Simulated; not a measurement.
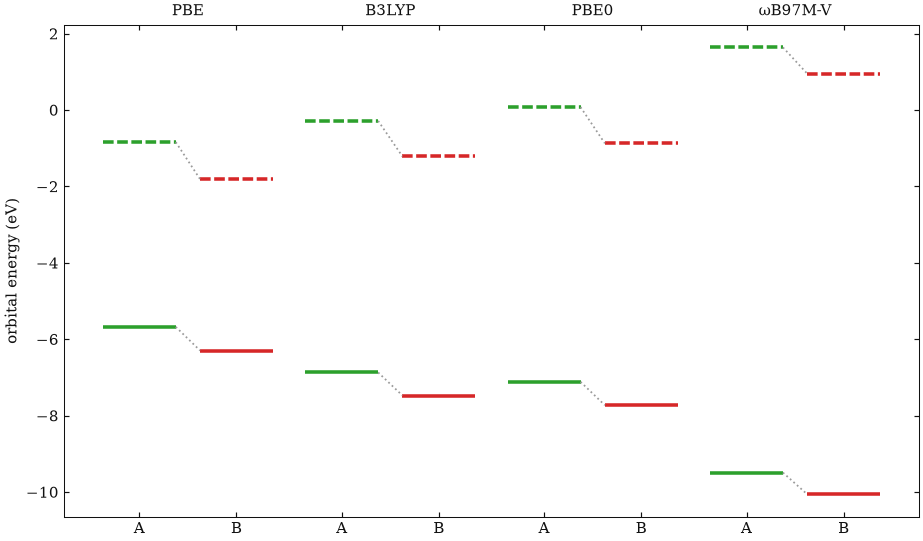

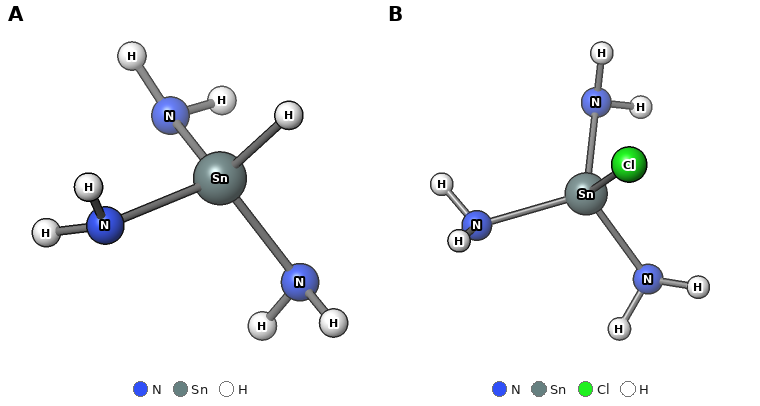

One change: A, SnN₃H₇ (SMILES [NH2][SnH]([NH2])[NH2]), becomes B, SnN₃H₆Cl (SMILES [NH2][Sn]([NH2])([NH2])[Cl]). H on Sn is replaced by Cl. HOMO (solid) and LUMO (dashed) computed in def2-TZVPP at PBE0-D4/def2-TZVP geometries, both minima by their frequencies, gas phase. Empty levels above zero depend strongly on the basis.

What does the change do to HOMO and LUMO?

Answer. PBE: the HOMO falls by 0.62 eV, the LUMO falls by 0.97 eV, and the separation goes from 4.84 to 4.49 eV. B3LYP: the HOMO falls by 0.60 eV, the LUMO falls by 0.93 eV, and the separation goes from 6.59 to 6.26 eV. PBE0: the HOMO falls by 0.61 eV, the LUMO falls by 0.95 eV, and the separation goes from 7.19 to 6.85 eV. ωB97M-V: the HOMO falls by 0.57 eV, the LUMO falls by 0.69 eV, and the separation goes from 11.13 to 11.01 eV.

Do the functionals agree on the effect?

Answer. They agree on the direction for both levels; the HOMO shift lies between −0.62 and −0.57 eV and the LUMO shift between −0.97 and −0.69 eV, while the separations themselves differ by up to 6.5 eV between functionals.

Known limits of this run: core potentials past krypton; spin-orbit coupling is left out, and with Sn it can shift these values.
